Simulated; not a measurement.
**Run report: CH4AlClO, geometry relaxation**

The run: geometry relaxation of CH4AlClO. Method and program: wB97X-V/def2-SVP, RKS.

The geometry comes from this level: PBE0-D4/def2-TZVP. Figures and captions count atoms from 1; the log counts them from 0 in places.

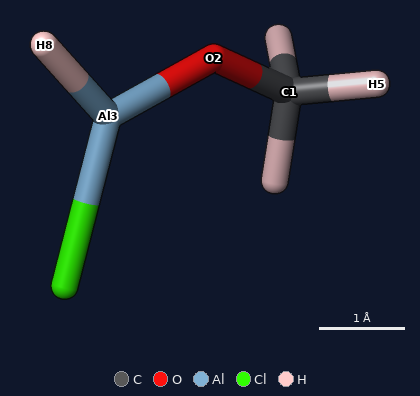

**Figure 1.** The input geometry (stick view, seen at a tilt; atoms are numbered from 1 in the order of the input). Sticks mark near contacts. Bond lengths as drawn: Al–Cl 2.10 Å, Al–H 1.56 Å, Al–O 1.67 Å, C–H 1.09 to 1.10 Å and C–O 1.40 Å.

**The input**
```yaml
basis:
  gaussian: {orbitals: def2-SVP}
crystal:
  periodic: [false, false, false]
  atoms:
    - symbol: C
      position_ang: [0.132200, 1.250600, 0.263000]
    - symbol: O
      position_ang: [0.645300, 0.052000, -0.246000]
    - symbol: Al
      position_ang: [0.103400, -1.519700, -0.426600]
    - symbol: Cl
      position_ang: [-1.829000, -2.007800, 0.224400]
    - symbol: H
      position_ang: [0.118400, 2.012400, -0.522500]
    - symbol: H
      position_ang: [-0.886500, 1.136200, 0.650000]
    - symbol: H
      position_ang: [0.770200, 1.612600, 1.075000]
    - symbol: H
      position_ang: [1.038000, -2.593300, -1.072900]
hamiltonian: {xc: {name: wB97X-V}}
relax: {}
```

Hardware: 1 thread of Arm Neoverse V2, 24 GiB of memory available, shared host.

Launch command:
```bash
dft run in.yaml --threads 1 --pin off --max-ram 3480MiB --events-out events.jsonl --progress --plain --runs-dir runs
```

**The program's output**
```
The last accepted step is kept in runs//last_step.txt (removed where the run ends without a failure and the disk answers)
Functional definition: wB97X-V
  name "wB97X-V"
  parameter omega = 0.3/bohr
  parameter cx = 0.167
  parameter cx1 = 0.603
  parameter cx2 = 1.194
  parameter css0 = 0.556
  parameter css1 = -0.257
  parameter cos0 = 1.219
  parameter cos1 = -1.850
  parameter b = 6.0
  parameter c = 0.01
  exchange = spin_sum(e_x_unif_sr(omega)*poly(b97_u_x, 1 - cx, cx1, cx2)) + cx*exact_x_sr(omega) + exact_x_lr(omega)
  correlation = spin_sum(e_c_pw_same_spin*poly(b97_u_same, css0, css1))
      + integral(e_c_pw_opposite_spin*poly(b97_u_opposite, cos0, cos1)) + vv10(b, c)
863 factors; integrals over basis functions are off by at most 3.0e-4 eV
277 factors; integrals over basis functions are off by at most 7.3e-7 eV
mean field evaluation 1: about -22255.9073 eV, gradient 4.1e1 eV
mean field evaluation 2: about -22255.4459 eV, gradient 4.7e1 eV
mean field evaluation 4: about -22259.3517 eV, gradient 1.3e0 eV
mean field evaluation 8: about -22259.3731 eV, gradient 2.0e-2 eV
mean field -22259.37306150 eV, -818.0168720651 hartree, gradient 4.4e-5 eV, S^2 0.000000; 0 other end points of the search recorded, 0 dependent functions left out
the calculation of the forces begins
reference -22259.37305969 eV, -818.0168719987 hartree; 24, 24 occupied and 60, 60 virtual orbitals, 863 factors
relax step   1: F+E_penalty+E_count = -22259.37306150 eV  Δ(F+E_penalty+E_count) = +0.000e0 eV  max|allowed force component| = 4.948e-1 eV/Å  Δτ_max = 0.0000 Å  (25 SCF iters, accepted)
these checks for a lower state are left out or cut short: starts, cluster_reference, orbital_swaps, neighbouring_geometries, increment
863 factors; integrals over basis functions are off by at most 3.1e-4 eV
277 factors; integrals over basis functions are off by at most 7.4e-7 eV
mean field evaluation 16: about -22259.3648 eV, gradient 8.3e-1 eV
mean field -22259.38312534 eV, -818.0172419043 hartree, gradient 7.9e-6 eV, S^2 0.000000; 0 other end points of the search recorded, 0 dependent functions left out
the calculation of the forces begins
reference -22259.38312353 eV, -818.0172418378 hartree; 24, 24 occupied and 60, 60 virtual orbitals, 863 factors
relax step   2: F+E_penalty+E_count = -22259.38312534 eV  Δ(F+E_penalty+E_count) = -1.006e-2 eV  max|allowed force component| = 2.465e-1 eV/Å  Δτ_max = 0.0134 Å  (31 SCF iters, accepted)
these checks for a lower state are left out or cut short: starts, cluster_reference, orbital_swaps, neighbouring_geometries, increment
863 factors; integrals over basis functions are off by at most 3.1e-4 eV
277 factors; integrals over basis functions are off by at most 7.4e-7 eV
mean field -22259.38492005 eV, -818.0173078590 hartree, gradient 1.2e-5 eV, S^2 0.000000; 0 other end points of the search recorded, 0 dependent functions left out
the calculation of the forces begins
reference -22259.38491824 eV, -818.0173077924 hartree; 24, 24 occupied and 60, 60 virtual orbitals, 863 factors
relax step   3: F+E_penalty+E_count = -22259.38492005 eV  Δ(F+E_penalty+E_count) = -1.795e-3 eV  max|allowed force component| = 3.955e-2 eV/Å  Δτ_max = 0.0098 Å  (25 SCF iters, accepted)
these checks for a lower state are left out or cut short: starts, cluster_reference, orbital_swaps, neighbouring_geometries, increment
863 factors; integrals over basis functions are off by at most 3.1e-4 eV
277 factors; integrals over basis functions are off by at most 7.4e-7 eV
mean field evaluation 32: about -22259.3852 eV, gradient 5.8e-4 eV
mean field -22259.38518603 eV, -818.0173176332 hartree, gradient 2.5e-5 eV, S^2 0.000000; 0 other end points of the search recorded, 0 dependent functions left out
the calculation of the forces begins
reference -22259.38518421 eV, -818.0173175667 hartree; 24, 24 occupied and 60, 60 virtual orbitals, 863 factors
relax step   4: F+E_penalty+E_count = -22259.38518603 eV  Δ(F+E_penalty+E_count) = -2.660e-4 eV  max|allowed force component| = 4.100e-2 eV/Å  Δτ_max = 0.0103 Å  (25 SCF iters, accepted)
these checks for a lower state are left out or cut short: starts, cluster_reference, orbital_swaps, neighbouring_geometries, increment
863 factors; integrals over basis functions are off by at most 3.1e-4 eV
277 factors; integrals over basis functions are off by at most 7.5e-7 eV
mean field -22259.38565656 eV, -818.0173349252 hartree, gradient 7.9e-6 eV, S^2 0.000000; 0 other end points of the search recorded, 0 dependent functions left out
the calculation of the forces begins
reference -22259.38565475 eV, -818.0173348586 hartree; 24, 24 occupied and 60, 60 virtual orbitals, 863 factors
relax step   5: F+E_penalty+E_count = -22259.38565656 eV  Δ(F+E_penalty+E_count) = -4.705e-4 eV  max|allowed force component| = 1.145e-2 eV/Å  Δτ_max = 0.0228 Å  (31 SCF iters, accepted)
these checks for a lower state are left out or cut short: starts, cluster_reference, orbital_swaps, neighbouring_geometries, increment
863 factors; integrals over basis functions are off by at most 3.1e-4 eV
277 factors; integrals over basis functions are off by at most 7.5e-7 eV
mean field -22259.38576930 eV, -818.0173390681 hartree, gradient 9.6e-6 eV, S^2 0.000000; 0 other end points of the search recorded, 0 dependent functions left out
the calculation of the forces begins
reference -22259.38576748 eV, -818.0173390015 hartree; 24, 24 occupied and 60, 60 virtual orbitals, 863 factors
relax step   6: F+E_penalty+E_count = -22259.38576930 eV  Δ(F+E_penalty+E_count) = -1.127e-4 eV  max|allowed force component| = 1.516e-3 eV/Å  Δτ_max = 0.0140 Å  (25 SCF iters, accepted)
```

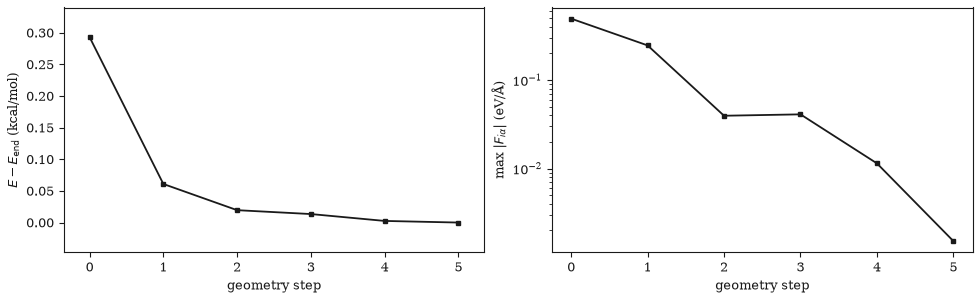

**Figure 2.** Progress of the relaxation, step by step (the first geometry is step 0 here and step 1 in the log).

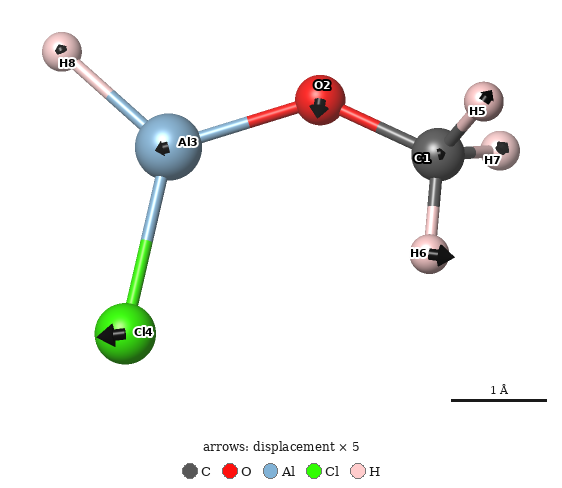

**Figure 3.** The starting structure with the displacements as black arrows, magnified 5 times (ball-and-stick view, seen at a tilt). The two geometries are laid on each other by the best rigid fit. After 5 geometry steps the energy has fallen by 0.29 kcal/mol. Largest force component: 0.49 eV/Å at the start, 0.0015 eV/Å at the end. The atom that moves furthest after the best rigid fit is Cl4 (0.062 Å). Largest moves by element: Cl 0.062 Å, H 0.055 Å, O 0.042 Å, Al 0.030 Å, C 0.017 Å. Among the contacts that change: O2–Al3 1.672 → 1.685 Å, C1–H6 1.096 → 1.106 Å, C1–H5 1.094 → 1.105 Å, Al3–Cl4 2.097 → 2.102 Å. Among the angles that change: C1–O2–Al3 136.5° → 139.9°. (Atoms are counted from 1 in the order of the input.)

```
863 factors; integrals over basis functions are off by at most 3.1e-4 eV
277 factors; integrals over basis functions are off by at most 7.5e-7 eV
mean field -22259.38576930 eV, -818.0173390681 hartree, gradient 9.6e-6 eV, S^2 0.000000; 1 other end points of the search recorded, 0 dependent functions left out
the calculation of the forces begins
reference -22259.38576748 eV, -818.0173390015 hartree; 24, 24 occupied and 60, 60 virtual orbitals, 863 factors
Total energy: -22259.38576748 eV, -818.0173390015 hartree
Atom 0 at     0.136425     1.266821     0.265083 Å, force     0.001516     0.000533    -0.000526 eV/Å
Atom 1 at     0.606084     0.045493    -0.232839 Å, force    -0.001492    -0.000759     0.000364 eV/Å
Atom 2 at     0.094963    -1.548100    -0.430357 Å, force    -0.001212     0.001042     0.000741 eV/Å
Atom 3 at    -1.836870    -2.068800     0.215045 Å, force     0.000549    -0.001475    -0.000494 eV/Å
Atom 4 at     0.139403     2.031279    -0.532155 Å, force     0.000511     0.000387     0.000485 eV/Å
Atom 5 at    -0.892945     1.189679     0.663199 Å, force    -0.000675     0.000818     0.000378 eV/Å
Atom 6 at     0.792514     1.625933     1.077829 Å, force     0.000068     0.000536    -0.000353 eV/Å
Atom 7 at     1.052426    -2.599307    -1.081406 Å, force     0.000734    -0.001082    -0.000596 eV/Å
Dipole moment:     0.104992     0.214677     0.012051 e Å
```

**Trajectory as extended XYZ (Å, eV, eV/Å), 6 frames, from step=1 to step=6**
```
8
Properties=species:S:1:pos:R:3:forces:R:3 step=1 energy=-22259.37306
C     0.1322    1.2506    0.2630    0.1793  -0.1653  -0.1139
O     0.6453    0.0520   -0.2460    0.0846   0.2850   0.0378
Al    0.1034   -1.5197   -0.4266   -0.0028  -0.4948  -0.1242
Cl   -1.8290   -2.0078    0.2244   -0.0987  -0.0054   0.0385
H     0.1184    2.0124   -0.5225   -0.0166   0.2726  -0.2176
H    -0.8865    1.1362    0.6500   -0.3342  -0.0285   0.1286
H     0.7702    1.6126    1.0750    0.1780   0.1541   0.2593
H     1.0380   -2.5933   -1.0729    0.0103  -0.0177  -0.0086
8
Properties=species:S:1:pos:R:3:forces:R:3 step=2 energy=-22259.38313
C     0.1332    1.2545    0.2636    0.0837  -0.0736  -0.0522
O     0.6413    0.0499   -0.2449    0.0033   0.2168   0.0532
Al    0.1060   -1.5316   -0.4307   -0.0329  -0.2465  -0.0491
Cl   -1.8324   -2.0131    0.2247   -0.0097  -0.0006   0.0039
H     0.1198    2.0233   -0.5254   -0.0034   0.0697  -0.0587
H    -0.8928    1.1439    0.6542   -0.0873  -0.0063   0.0338
H     0.7748    1.6212    1.0807    0.0479   0.0382   0.0679
H     1.0422   -2.6050   -1.0777   -0.0016   0.0023   0.0011
8
Properties=species:S:1:pos:R:3:forces:R:3 step=3 energy=-22259.38492
C     0.1340    1.2583    0.2642    0.0308  -0.0287  -0.0194
O     0.6355    0.0503   -0.2425   -0.0395   0.0345   0.0242
Al    0.1054   -1.5401   -0.4325   -0.0014  -0.0087  -0.0017
Cl   -1.8334   -2.0225    0.2232    0.0055  -0.0049  -0.0032
H     0.1227    2.0288   -0.5272    0.0006  -0.0020   0.0027
H    -0.8951    1.1531    0.6570    0.0044   0.0049  -0.0007
H     0.7786    1.6255    1.0825   -0.0019  -0.0006  -0.0025
H     1.0443   -2.6103   -1.0802    0.0016   0.0054   0.0007
8
Properties=species:S:1:pos:R:3:forces:R:3 step=4 energy=-22259.38519
C     0.1351    1.2589    0.2639    0.0086   0.0410   0.0068
O     0.6299    0.0499   -0.2405   -0.0172  -0.0269  -0.0001
Al    0.1022   -1.5408   -0.4314    0.0214  -0.0147  -0.0122
Cl   -1.8343   -2.0326    0.2211   -0.0076  -0.0041   0.0022
H     0.1256    2.0288   -0.5282    0.0039  -0.0012   0.0006
H    -0.8937    1.1603    0.6582   -0.0077  -0.0015   0.0026
H     0.7813    1.6254    1.0813    0.0021  -0.0004  -0.0032
H     1.0459   -2.6069   -1.0799   -0.0034   0.0078   0.0033
8
Properties=species:S:1:pos:R:3:forces:R:3 step=5 energy=-22259.38566
C     0.1360    1.2639    0.2646    0.0070   0.0047  -0.0015
O     0.6152    0.0468   -0.2358   -0.0115   0.0019   0.0045
Al    0.0976   -1.5457   -0.4310    0.0006   0.0020   0.0014
Cl   -1.8363   -2.0550    0.2175    0.0024  -0.0019  -0.0016
H     0.1342    2.0305   -0.5306    0.0016  -0.0025   0.0003
H    -0.8933    1.1783    0.6613   -0.0019   0.0010   0.0010
H     0.7883    1.6260    1.0791    0.0002  -0.0020  -0.0021
H     1.0503   -2.6018   -1.0808    0.0016  -0.0032  -0.0019
8
Properties=species:S:1:pos:R:3:forces:R:3 step=6 energy=-22259.38577
C     0.1364    1.2668    0.2651    0.0015   0.0005  -0.0005
O     0.6061    0.0455   -0.2328   -0.0015  -0.0008   0.0004
Al    0.0950   -1.5481   -0.4304   -0.0012   0.0010   0.0007
Cl   -1.8369   -2.0688    0.2150    0.0005  -0.0015  -0.0005
H     0.1394    2.0313   -0.5322    0.0005   0.0004   0.0005
H    -0.8929    1.1897    0.6632   -0.0007   0.0008   0.0004
H     0.7925    1.6259    1.0778    0.0001   0.0005  -0.0004
H     1.0524   -2.5993   -1.0814    0.0007  -0.0011  -0.0006
```

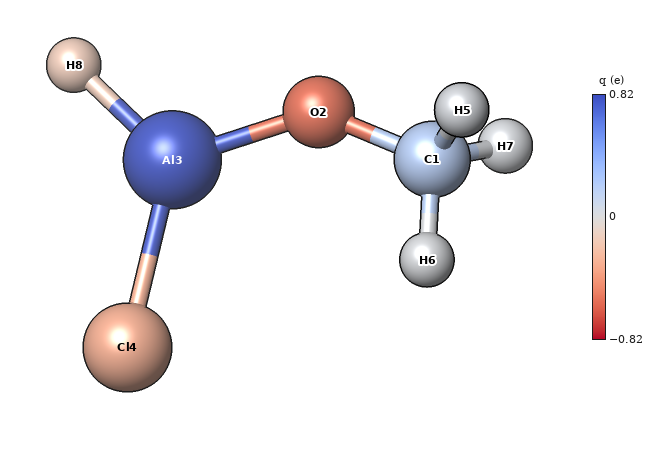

**Figure 4.** Mulliken charges, as the colour of each atom (ball-and-stick view, seen at a tilt; atoms are numbered from 1 in the order of the input). By element: C +0.19, O −0.56, Al +0.78, Cl −0.32 and H −0.16 to +0.02 e.

**Results in brief**

- outcome: converged
- total energy: −818.017339 hartree
- basis functions: 84
- largest force: 0.002 eV/Å
- SCF solution under orbital rotations: stable
- dipole moment: 1.15 D
- wall time: 74 s
- peak memory: 0.24 GiB
